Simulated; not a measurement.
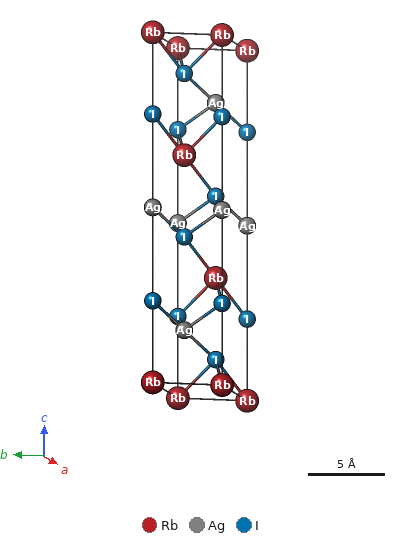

**Figure 1.** The structure as given in the input (ball-and-stick view of the cell 3 times as large as that of the calculation, set on its symmetry axes, seen at an oblique angle). Near neighbours in the crystal (not all of them lie inside the picture): Rb has 6 I at 3.61 Å; Ag has 6 I at 3.14 Å; I has 3 Ag at 3.14 Å and 3 Rb at 3.61 Å.

# RbAgI₂: single-point calculation

System: RbAgI₂ (4 atoms in the cell).
Method: DFT, HSE06, plane waves, PAW, no spin polarisation (unnamed code).

The structure was built on a prototype by a generator; it need not be a known phase. The geometry comes from this level: r2SCAN.

Input
```yaml
crystal:
  lattice:
    - [2.3356816752, 1.3485064439, 8.0035904445]
    - [-2.3356816752, 1.3485064439, 8.0035904445]
    - [0.0, -2.6970128878, 8.0035904445]
  atoms:
    - { symbol: Rb, position: [1.0, 0.0, 0.0] }
    - { symbol: Ag, position: [0.5, 0.5, 0.5] }
    - { symbol: I, position: [0.2332601369, 0.2332601369, 0.2332601369] }
    - { symbol: I, position: [0.7667398631, 0.7667398631, 0.7667398631] }
kpoints:
  mp_grid: { grid: [4, 4, 4] }
  band_path:
    path:
      - [0.0, 0.0, 0.0]
      - [0.5, 0.5, 0.5]
      - [0.8144079328, 0.1855920672, 0.5]
      - [0.5, -0.1855920672, 0.1855920672]
      - [0.5, 0.0, 0.0]
      - [0.3427960336, -0.3427960336, 0.0]
      - [0.6572039664, 0.0, 0.3427960336]
      - [0.5, 0.0, 0.5]
    npoints: 1
hamiltonian:
  xc: hse06
scf:
  occupations: { method: fixed }
  n_extra_bands: 5
output:
  forces: true
  stress: true
  eigenvalues: true
```

Run as:
```bash
dft run input.yaml --threads 4 --pin off --max-ram 5529MiB --backend cpu --events-out ev --progress --plain --runs-dir out
```

Log
```
Warning: output.stress: scf.convergence.dr2_threshold = 1e-7 eV (the SCF's general default) is looser than the 4e-10 eV advised for a printed stress (1e-10 eV for each atom of the cell: 4). What an SCF threshold leaves in a stress goes as its square root, and in the free energy as the threshold itself, and one threshold admits the most on a small cell: of the crystals measured, under no hybrid functional and no lock of the moments, on runs that ended without the residual-converged pass, on stresses that held no estimate of that error, the worst erred by over 100 MPa in a component at 1e-7 eV an atom and by under 5 at 1e-10. Set scf.convergence.dr2_threshold to 4e-10 eV or tighter. The threshold is an SCF's pass mark: one that does not reach it within its budget of iterations ends unconverged, or closes short of it on a stop that the run arms, and scf.convergence.dr2_threshold's page says what that costs each kind of run
Warning: output.stress: scf.exx.energy_threshold = 1e-6 eV is looser than the 4e-8 eV advised for a stress under a hybrid functional (1e-8 eV for each atom of the cell: 4). Every SCF of the exchange loop can meet its threshold on dr2 while the loop round them stops early: no threshold on dr2 bounds what that leaves in the stress. Set scf.exx.energy_threshold to 4e-8 eV or tighter. The threshold is the loop's pass mark: a loop that does not reach it within its budget of cycles ends unconverged, and scf.exx.energy_threshold's page has the law
basis.fft_grid_basis auto: the FFT boxes are laid along the combinations [[1, 0, -1], [0, 1, -1], [0, 0, 1]] of the cell's own vectors, 4.671, 4.671 and 8.446 Å long. The dense box has 32×32×60 points. Along the cell's own vectors, as sized, it would have 60×60×60, 3.52 times as many. Of the 12 symmetry operations that the crystal satisfies within crystal.symmetry.tolerance (time reversal apart; of a slab, those that keep its plane) the dense box along the cell's own vectors carries 12, and the one as laid loses 8 of those. basis.fft_grid_basis: typed keeps the cell's own vectors: state it where this run's energies or levels are differenced outside the engine with another run's, or held beside a run that keeps those vectors.
scf.n_extra_bands = 5 over 31 filled bands (N_el = 62.0): the run solves 36 bands
Engine: dft, x86_64-unknown-linux-gnu
Pseudopotentials: kind: paw
Pseudopotential: Rb, paw, valence charge 9, recommended cutoff 420 eV (normal), Rb.paw
Pseudopotential: Ag, paw, valence charge 19, recommended cutoff 420 eV (normal), Ag.paw
Pseudopotential: I, paw, valence charge 17, recommended cutoff 420 eV (normal), I.paw
Functional definition: HSE06
  parameter a = 0.25
  parameter omega = 0.11/bohr
  exchange = pbe_x - a*pbe_x_sr(omega) + a*exact_x_sr(omega)
  correlation = pbe_c
davidson cushion auto → on  (no smearing: the cushion is to keep the highest requested band from converging to the state above it; pin scf.eigensolver.cushion to override)
Crystal: 4 atoms, lattice volume = 151.253 Å³
Basis set: ecut = 420 eV, 2925 PW (Γ), FFT grids on a1−a3, a2−a3, a3, exchange–correlation on 64×64×120 points (8 copies of the dense FFT grid, shifted against one another)
Bands: 36, of which v1, the nominal top of the filled ones, is band 31 counted from 1 (30 counted from 0)
Symmetry: 12 space group operations
Space group: R-3m (ITA 166), of the structure as read, at distance tolerance 5.3e-5 Å
k-points: 13 of 64
Non-local potential: Rb, projectors of the file, l = 0: 3, l = 1: 2, l = 2: 2
Non-local potential: Ag, projectors of the file, l = 0: 3, l = 1: 2, l = 2: 2, l = 3: 1
Non-local potential: I, projectors of the file, l = 0: 2, l = 1: 2, l = 2: 2, l = 3: 2
PAW form: soft (Blöchl's): semilocal exchange-correlation on the pseudo side does not see the compensation charge
PAW frozen core: Rb, regenerated for the run's functional, and the local potential with it (the file was generated under x = pbe(κ = 0.804, μ = 0.2195149727645171), c = pbe(β = 0.06672455060314922))
PAW frozen core: Ag, regenerated for the run's functional, and the local potential with it (the file was generated under x = pbe(κ = 0.804, μ = 0.2195149727645171), c = pbe(β = 0.06672455060314922))
PAW frozen core: I, regenerated for the run's functional, and the local potential with it (the file was generated under x = pbe(κ = 0.804, μ = 0.2195149727645171), c = pbe(β = 0.06672455060314922))
PAW one-centre angular grid: Rb, 110 points (default); XC on 64 Gauss nodes
PAW one-centre angular grid: Ag, 590 points (default); XC on 96 Gauss nodes
PAW one-centre angular grid: I, 590 points (default); XC on 96 Gauss nodes
Initial density: superposition of atomic densities (neutral atoms: chi_scale 0, normalization atom), corrected by the library's trained network
Initial wavefunctions: pseudopotential atomic-orbital guess
Functional: x = pbe(κ = 0.804, μ = 0.2195149727645171), c = pbe(β = 0.06672455060314922), warm-up for x = pbe(κ = 0.804, μ = 0.2195149727645171) + 0.25 (exact − pbe) at short range (hse, ω = 0.20786987370883472 Å⁻¹), c = pbe(β = 0.06672455060314922); HSE06 as pw.x's `hse` composes it (authors' and Libxc's form: `xc: wpbeh`)
SCF iter   1: F=—  HF=-25886.888754 eV  |F-HF|=—  |Δ(HF+E_count)|=         —  Δρ=1.50e-3  dr2=3.38e-3  ethr=1.77e-3  ⟨swp⟩=10.9  Hψ=2063  notcnv=0
preconditioner: auto → none  [insulator: Δε(μ)=2.175 eV  Ē_g=9.725 eV  n_scr=28 (ndim 8)  ℏωp=17.1 eV  f_vac=0.129]
SCF iter   2: F=—  HF=-25886.889346 eV  |F-HF|=—  |Δ(HF+E_count)|=   5.92e-4  Δρ=5.16e-4  dr2=4.92e-4  ethr=5.45e-6  ⟨swp⟩=5.9  Hψ=1676  notcnv=0  defer=5
SCF iter   3: F=-25886.889320 eV  HF=-25886.889292 eV  |F-HF|=2.80e-5  |Δ(HF+E_count)|=   5.38e-5  Δρ=2.17e-4  dr2=5.43e-5  ethr=7.93e-7  ⟨swp⟩=4.0  Hψ=1281  notcnv=0
SCF 1 stopped early in 3 iterations: F = -25886.889320 eV  dr2 = 5.43e-5
  greatest PAW one-centre occupation: 1.000 electrons in one spin orbital (limit 2), on the Ag atom at site 1 (counted from 0), in its partial waves of l = 0
Initial density: handed on by an earlier stage of this run
Initial wavefunctions: those handed on with the density
Functional: x = pbe(κ = 0.804, μ = 0.2195149727645171) + 0.25 (exact − pbe) at short range (hse, ω = 0.20786987370883472 Å⁻¹), c = pbe(β = 0.06672455060314922); HSE06 as pw.x's `hse` composes it (authors' and Libxc's form: `xc: wpbeh`)
Exchange kernel: α = 0.2500, screened, ω = 0.2079 Å⁻¹, Wigner–Seitz truncation, v(0) = 1043.9154 eV·Å³, q-mesh 4×4×4, nearest image of the exchange supercell L = 18.69 Å, pair-density grid 27×27×54, without the augmentation charges, whose exchange is taken in its separable form by FFT convolution over the k-point mesh (the finest that the files' search goes to), smooth part of the exact exchange by density-matrix convolution
Frozen-core exchange: fock
SCF iter   1: F=—  HF=-25902.404047 eV  |F-HF|=—  |Δ(HF+E_count)|=         —  Δρ=4.88e-3  dr2=3.95e-2  ethr=8.76e-7  ⟨swp⟩=7.5  Hψ=2303  notcnv=0
preconditioner: auto → none  [insulator: Δε(μ)=3.330 eV  Ē_g=11.351 eV  n_scr=28 (ndim 8)  ℏωp=17.1 eV  f_vac=0.129]
SCF iter   2: F=—  HF=-25902.394888 eV  |F-HF|=—  |Δ(HF+E_count)|=   9.16e-3  Δρ=2.03e-3  dr2=6.03e-3  ethr=8.76e-7  ⟨swp⟩=5.1  Hψ=1676  notcnv=0  defer=2
SCF iter   3: F=—  HF=-25902.406062 eV  |F-HF|=—  |Δ(HF+E_count)|=   1.12e-2  Δρ=1.21e-3  dr2=1.92e-3  ethr=8.76e-7  ⟨swp⟩=4.3  Hψ=1730  notcnv=0
SCF iter   4: F=—  HF=-25902.405800 eV  |F-HF|=—  |Δ(HF+E_count)|=   2.62e-4  Δρ=4.68e-4  dr2=2.42e-4  ethr=8.76e-7  ⟨swp⟩=3.0  Hψ=1209  notcnv=0
SCF iter   5: F=—  HF=-25902.406235 eV  |F-HF|=—  |Δ(HF+E_count)|=   4.34e-4  Δρ=2.31e-4  dr2=7.56e-5  ethr=3.33e-7  ⟨swp⟩=3.9  Hψ=1280  notcnv=0
iter 6 solved again at ethr=4.48e-10 eV; its pass at ethr=1.18e-7 eV (dr2=2.78e-7 eV) is discarded
SCF iter   6: F=-25902.406215 eV  HF=-25902.406215 eV  |F-HF|=2.09e-7  |Δ(HF+E_count)|=   2.00e-5  Δρ=2.58e-5  dr2=2.68e-6  ethr=4.48e-10  ⟨swp⟩=4.5  Hψ=2823  notcnv=0
eigensolver tolerance schedule calibrated: the retry pair's looser diagonalisation under-reported the residual by θ = 0.36 (0.15/decade); ethr = c·dr2/N_el runs at the constant in force after the calibration composes with the one it found (an armed cap, an earlier calibration), c = 4.6e-2
SCF 2 stopped early in 6 iterations: F = -25902.406215 eV  dr2 = 2.68e-6
  Residual-converged pass: ⟨swp⟩=3.0  Hψ=1090  notcnv=0  max |occ|·‖R‖ = 6.2e-6 eV (tolerance 6.7e-6 eV)  dr2=2.69e-6  dr2_onsite=1.73e-7  max |Δocc| = 0.0e0
  greatest PAW one-centre occupation: 1.001 electrons in one spin orbital (limit 2), on the Ag atom at site 1 (counted from 0), in its partial waves of l = 1
hybrid outer 1: dexx = +1.436e-2 eV, tail = 3.41e-5 eV
Exchange kernel: α = 0.2500, screened, ω = 0.2079 Å⁻¹, Wigner–Seitz truncation, v(0) = 1043.9154 eV·Å³, q-mesh 4×4×4, nearest image of the exchange supercell L = 18.69 Å, pair-density grid 27×27×54, without the augmentation charges, whose exchange is taken in its separable form by FFT convolution over the k-point mesh (the finest that the files' search goes to), smooth part of the exact exchange by density-matrix convolution
Frozen-core exchange: fock
SCF iter   1: F=—  HF=-25902.406183 eV  |F-HF|=—  |Δ(HF+E_count)|=         —  Δρ=3.40e-5  dr2=1.60e-6  ethr=2.75e-7  ⟨swp⟩=3.3  Hψ=1169  notcnv=0
preconditioner: auto → none  [insulator: Δε(μ)=3.339 eV  Ē_g=11.302 eV  n_scr=28 (ndim 8)  ℏωp=17.1 eV  f_vac=0.134]
SCF iter   2: F=—  HF=-25902.406183 eV  |F-HF|=—  |Δ(HF+E_count)|=   2.62e-7  Δρ=1.26e-5  dr2=2.64e-7  ethr=1.03e-9  ⟨swp⟩=4.2  Hψ=1606  notcnv=0
SCF iter   3: F=—  HF=-25902.406183 eV  |F-HF|=—  |Δ(HF+E_count)|=   2.81e-7  Δρ=7.29e-6  dr2=5.84e-8  ethr=1.71e-10  ⟨swp⟩=5.5  Hψ=1548  notcnv=0  defer=5
SCF iter   4: F=—  HF=-25902.406183 eV  |F-HF|=—  |Δ(HF+E_count)|=   8.64e-9  Δρ=2.40e-6  dr2=5.19e-9  ethr=4.09e-11  ⟨swp⟩=3.3  Hψ=1278  notcnv=0
SCF iter   5: F=-25902.406183 eV  HF=-25902.406183 eV  |F-HF|=1.52e-9  |Δ(HF+E_count)|=   1.27e-8  Δρ=7.28e-7  dr2=1.89e-9  ethr=3.05e-12  ⟨swp⟩=5.8  Hψ=1544  notcnv=0  defer=10
SCF 3 converged in 5 iterations: F = -25902.406183 eV  dr2 = 1.89e-9
  Residual-converged pass: ⟨swp⟩=2.9  Hψ=1159  notcnv=0  max |occ|·‖R‖ = 6.2e-7 eV (tolerance 6.3e-7 eV)  dr2=1.89e-9  dr2_onsite=6.85e-11  max |Δocc| = 0.0e0
```

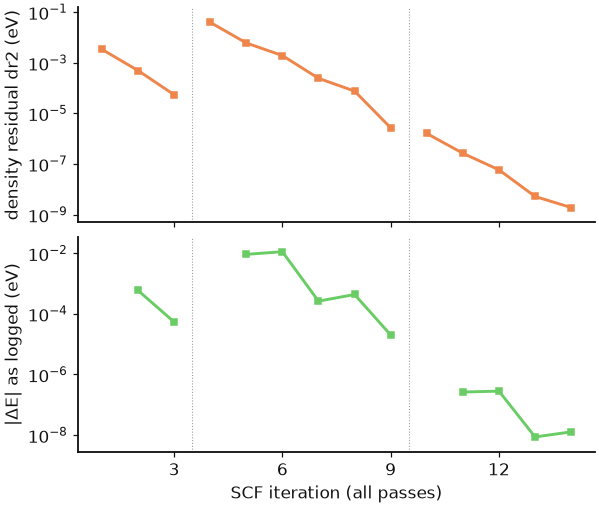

**Figure 2.** Convergence of the self-consistent field: density residual dr2 and size of the energy change against the SCF iteration. The run starts with a semilocal functional; after that each stretch between dotted lines is one SCF of the hybrid functional between two exact rebuilds of the exchange operator by the outer loop. Early passes are stopped at a loose threshold. The passes take 3, 6 and 5 iterations.

```
hybrid outer 2: dexx = +4.642e-7 eV, tail = 2.24e-8 eV, Δε = 3.03e-3 eV (about 8.83e-5 eV left of the loop's levels), ΔF = 2.38e-3 eV/Å (tail 8.13e-4)
NSCF: frozen V_eff on 8 k-points
hybrid SCF converged: 2 outer / 11 inner (+3 warm-up), last move |dexx| = 4.64e-7 eV, tail = 2.24e-8 eV
Stability not checked: this state was not tested for a lower state beside it, because the functional holds exact exchange (a hybrid, or Hartree-Fock), whose exchange loop this test does not read (fock_operator; see scf.lower_state_search)
Free energy (F): -25902.406184 eV
Frozen-core exchange: fock
Harris-Foulkes:  -25902.406184 eV  (|F-HF|=1.52e-9)
Internal energy: -25902.406184 eV  (E = F + TS)
E sigma→0 (E₀):  -25902.406184 eV
Fermi energy:    4.588377 eV
--- Per-component energies (eV) ---
  E_band       = -1377.229583
  E_kinetic    = 1099.654871
  E_local      = -9008.891648  (includes V_loc(G=0)·N_el)
  E_nonlocal   = 76.042225
  E_hartree    = 4258.148699
  E_xc         = -457.890256
  E_vxc        = -499.835239  (∫ρ·V_xc dr)
  E_exx        = -200.686369  (= α·E_x^exact, valence–valence)
  E_paw        = -16084.472343  (= ΣΔE_a)
  E_vpaw       = -1159.124421  (= ΣTr[D̂ρ^β])
  E_aug_tail   = 0.000261  (compensation charges beyond the density's cutoff)
  E_ewald      = -5582.648633
  E_core_change = -1.662990  (= ΣΔE_core)
  E_smearing   = -0.000000  (= −TS)
  E_closure    = -0.000000  (closes the sum)
  Σ components = -25902.406184   (vs F -25902.406184, Δ=-3.64e-12)
--- Forces (eV/Å), atoms counted from 1 ---
  atom   1  Rb    -0.00000000    -0.00000000    -0.00000000
  atom   2  Ag     0.00000000    -0.00000000     0.00000000
  atom   3  I      0.00000000     0.00000000     0.01484779
  atom   4  I      0.00000000    -0.00000000    -0.01484779
  max |Σ_I F_I| component: 1.16e-18 eV/Å
--- Stress (GPa, compression-positive) ---
        0.353304       0.000000       0.000000
        0.000000       0.353304      -0.000000
        0.000000      -0.000000       0.202745
  P = ⅓ Tr σ = 0.3031 GPa (3.031 kbar)
--- Band table (eV; the first three rows and the last of 13) ---
  k-point 0: bands = ["-89.5630", "-51.7968", "-51.7878", "-51.7878", "-41.3653", "-41.3653", "-41.3653", "-41.3653", "-41.3576", "-41.3576", "-41.3573", "-41.3573", "-41.3527", "-41.3526", "-23.2638", "-7.9230", "-7.6913", "-6.1709", "-6.1709", "-5.9464", "1.0209", "1.0209", "1.0387", "1.6635", "1.6635", "2.4222", "3.9630", "3.9630", "4.0138", "4.4696", "4.4696", "7.9274", "9.9493", "10.7657", "12.0269", "12.0269"]
  k-point 1: bands = ["-89.5630", "-51.7968", "-51.7877", "-51.7876", "-41.3653", "-41.3653", "-41.3653", "-41.3653", "-41.3576", "-41.3575", "-41.3573", "-41.3573", "-41.3527", "-41.3527", "-23.2590", "-7.8127", "-7.6019", "-6.2023", "-6.1934", "-6.0407", "1.0897", "1.0980", "1.3193", "1.5206", "1.6493", "2.2714", "3.0796", "3.5153", "3.5941", "4.0591", "4.5236", "9.1622", "10.3160", "10.5440", "11.9420", "12.0052"]
  k-point 2: bands = ["-89.5630", "-51.7968", "-51.7876", "-51.7875", "-41.3653", "-41.3653", "-41.3653", "-41.3653", "-41.3576", "-41.3575", "-41.3573", "-41.3573", "-41.3527", "-41.3527", "-23.2542", "-7.6466", "-7.5651", "-6.2451", "-6.2158", "-6.1097", "1.1070", "1.1352", "1.3627", "1.7070", "1.7416", "2.0841", "2.2546", "3.0591", "3.0595", "4.2432", "4.5550", "9.2615", "10.0561", "11.1653", "11.8329", "12.2981"]
  k-point 12: bands = ["-89.5630", "-51.7969", "-51.7878", "-51.7878", "-41.3653", "-41.3653", "-41.3653", "-41.3653", "-41.3576", "-41.3576", "-41.3573", "-41.3573", "-41.3528", "-41.3527", "-23.2638", "-8.0468", "-7.5146", "-6.1710", "-6.1710", "-6.0152", "1.0293", "1.0293", "1.1938", "1.6640", "1.6640", "2.6627", "3.3172", "3.8497", "3.8497", "4.5884", "4.5884", "8.9723", "9.7384", "10.1468", "11.5629", "11.5629"]
```

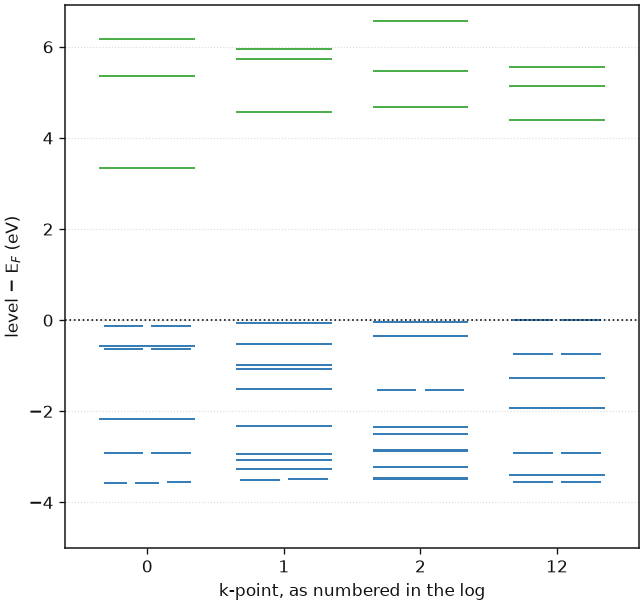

**Figure 3.** Kohn–Sham levels near the Fermi level (dotted) at the few k-points that the log prints; levels within 0.02 eV of each other stand side by side. Among these points the highest filled and lowest empty levels are 3.34 eV apart, which is the gap on the mesh.

Key numbers

| quantity | value |
| --- | --- |
| outcome | converged |
| space group (tolerance 0.01 Å) | R-3m (166) |
| electrons treated | 62 |
| free energy | −25902.4062 eV |
| Fermi energy | 4.588 eV |
| gap on the k-point mesh | 3.34 eV |
| pressure | 0.30 GPa |
| largest force (length of the vector) | 0.015 eV/Å |
| hardware | 4 threads of Intel Xeon (Granite Rapids), 16 GiB of memory available, shared host |
| wall time | 54 s (CPU time 3.3 min) |
| peak memory | 3.1 GiB |

Notes

Warnings of the run: the exchange loop's threshold is looser than advised for the stress; the SCF threshold is looser than advised for the printed stress.
